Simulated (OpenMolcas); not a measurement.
# Excited-state calculation, with input and output: SiNH4O (part 4 of 4)

Continued. System: SiNH4O, multiplicity 2, SMILES N[SiH]O. Method: CASPT2/cc-pVDZ-DK, DKH2 (OpenMolcas 26.06). The geometry comes from this level: PBE0-D4/def2-TZVP.

Geometry of the input (Å):
```
N  -0.6949  0.5483  -0.5752
Si 0.2931  0.1590  0.7813
O  1.6229  -0.6724  0.2703
H  -0.3559  1.1681  -1.2948
H  -1.6858  0.6732  -0.4329
H  -0.5991  -0.6619  1.6647
H  1.4809  -1.2824  -0.4590
```

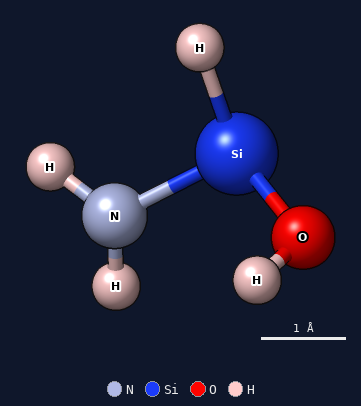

Figure 1. The structure (ball-and-stick view, seen at a tilt).

Log, continued
```
--------------------------------------------------------------------------------------------------------------
 Report on small energy denominators, large coefficients, and large energy contributions.
CASE  SYMM ACTIVE-MIX  NON-ACTIVE INDICES          DENOMINATOR     RHS VALUE       COEFFICIENT     CONTRIBUTION
VJTU     1  Mu1.0001  In1.013                       0.20387140      0.00136046     -0.00675760     -0.00000919
VJTU     1  Mu1.0001  In1.014                       0.17398596     -0.00164493      0.00980793     -0.00001613
ATVX     1  Mu1.0001  Se1.021                      -0.00788828      0.00404576      0.47240629      0.00191124
ATVX     1  Mu1.0002  Se1.021                       0.32168409     -0.01319401      0.04137647     -0.00054592
ATVX     1  Mu1.0001  Se1.022                       0.04175269      0.00075139     -0.02120085     -0.00001593
ATVX     1  Mu1.0001  Se1.023                       0.05097908      0.00111365     -0.02334992     -0.00002600
ATVX     1  Mu1.0001  Se1.024                       0.09622572     -0.00156411      0.01627500     -0.00002546
ATVX     1  Mu1.0001  Se1.025                       0.24627613     -0.00260758      0.01058265     -0.00002760
ATVX     1  Mu1.0001  Se1.026                       0.29036475     -0.00055954      0.00204989     -0.00000115
BJAIP    1  Se1.040 In1.014 Se1.040 In1.014         3.64723189      0.10468968     -0.02881972     -0.00301713
BJAIM    1  Se1.040 In1.013 Se1.040 In1.014         3.71807793     -0.09590736      0.02589622     -0.00248364
--

   (Skipping property calculation,
    use PROP keyword to activate)
--

  Total CASPT2 energies:

  State-specific CASPT2 energies obtained using
  rotated states do not have a well-defined physical
  meaning, however they can be extracted from the
  diagonal of the effective Hamiltonian.

++ Multi-State CASPT2 section:
********************************************************************************
  MULTI-STATE CASPT2 SECTION
--------------------------------------------------------------------------------

  Output diagonal energies have been shifted. Add    421.00000000000000

  Effective Hamiltonian matrix (Symmetric):

                1               2               3
   1      -842.73577038
   2        -0.00029455   -842.54641477
   3         0.01692201     -0.00471836   -842.53966948

       Total XMS-CASPT2 energies:
::    XMS-CASPT2 Root  1     Total energy:   -421.73721997
::    XMS-CASPT2 Root  2     Total energy:   -421.54857243
::    XMS-CASPT2 Root  3     Total energy:   -421.53606224

       Eigenvectors:
            0.99634999      0.03596952      0.07741374
           -0.00057276      0.90968282     -0.41530331
           -0.08536021      0.41374311      0.90638307

       In terms of the input states:
            0.99975222      0.01484603     -0.01658609
           -0.00973821      0.96172480      0.27384408
            0.02001675     -0.27361471      0.96163107

--

  THE ORIGINAL CI ARRAYS ARE NOW MIXED AS LINEAR
  COMBINATIONS, GIVEN BY THE EIGENVECTORS.
  A NEW JOBIPH FILE NAMED 'JOBMIX' IS PREPARED.
********************************************************************************

++ Mixed CI coefficients:
  The CI coefficients for the MIXED state nr.   1
--------------------------------------------------------------------------------
 CI COEFFICIENTS LARGER THAN  5.00E-02
  Occupation of active orbitals, and spin coupling
  of open shells. (u,d: Spin up or down).
  SGUGA info is (Midvert:IsyUp:UpperWalk/LowerWalk)
        Conf  SGUGA info        Occupation    Coefficient         Weight
           1  ( 1:1:   1/   1)   22u000         -0.972048       0.944878
           2  ( 1:1:   1/   2)   2u2000          0.056658       0.003210
           3  ( 1:1:   1/   3)   u22000          0.098258       0.009655
           5  ( 2:1:   2/   1)   2200u0          0.121128       0.014672
          57  ( 4:1:   9/   3)   20u002         -0.056878       0.003235

  The CI coefficients for the MIXED state nr.   2
--------------------------------------------------------------------------------
 CI COEFFICIENTS LARGER THAN  5.00E-02
  Occupation of active orbitals, and spin coupling
  of open shells. (u,d: Spin up or down).
  SGUGA info is (Midvert:IsyUp:UpperWalk/LowerWalk)
        Conf  SGUGA info        Occupation    Coefficient         Weight
           1  ( 1:1:   1/   1)   22u000         -0.144558       0.020897
           3  ( 1:1:   1/   3)   u22000         -0.853537       0.728525
           5  ( 2:1:   2/   1)   2200u0         -0.447816       0.200540
          10  ( 2:1:   1/   3)   u2du00          0.063215       0.003996
          11  ( 2:1:   2/   3)   u2d0u0         -0.085897       0.007378
          12  ( 2:1:   3/   3)   u2d00u         -0.055371       0.003066
          26  ( 3:1:   2/   2)   u2u0d0          0.063075       0.003978
          43  ( 4:1:   4/   2)   u20020          0.070852       0.005020

  The CI coefficients for the MIXED state nr.   3
--------------------------------------------------------------------------------
 CI COEFFICIENTS LARGER THAN  5.00E-02
  Occupation of active orbitals, and spin coupling
  of open shells. (u,d: Spin up or down).
  SGUGA info is (Midvert:IsyUp:UpperWalk/LowerWalk)
        Conf  SGUGA info        Occupation    Coefficient         Weight
           1  ( 1:1:   1/   1)   22u000         -0.062853       0.003950
           3  ( 1:1:   1/   3)   u22000          0.451951       0.204260
           5  ( 2:1:   2/   1)   2200u0         -0.850712       0.723711
          11  ( 2:1:   2/   3)   u2d0u0          0.056026       0.003139
          14  ( 2:1:   2/   4)   2020u0          0.056658       0.003210
          20  ( 2:1:   2/   6)   0220u0          0.119537       0.014289
          23  ( 3:1:   2/   1)   2uu0d0          0.107380       0.011530
          56  ( 4:1:   8/   3)   20u0ud         -0.054208       0.002939

--

--- Stop Module: caspt2 /rc=_RC_ALL_IS_WELL_ ---
--- Module caspt2 spent 2 seconds ---

.##################.
.# Happy landing! #.
.##################.

    Timing: Wall=5.90 User=4.74 System=1.15
```

Summary

- outcome: converged
- total energy: −421.737220 hartree
- CASSCF energy: −421.295401 hartree
- basis functions: 66
- hardware: 1 thread of Arm Neoverse V2, 24 GiB of memory available, shared host
- wall time: 6.3 s
- peak memory: 0.41 GiB

Remarks

Settings noted for this run: rthr set to [1e-10, 0.0001, 1e-05] (from default). Also noted for this run: one reference weight is low: intruder states likely.
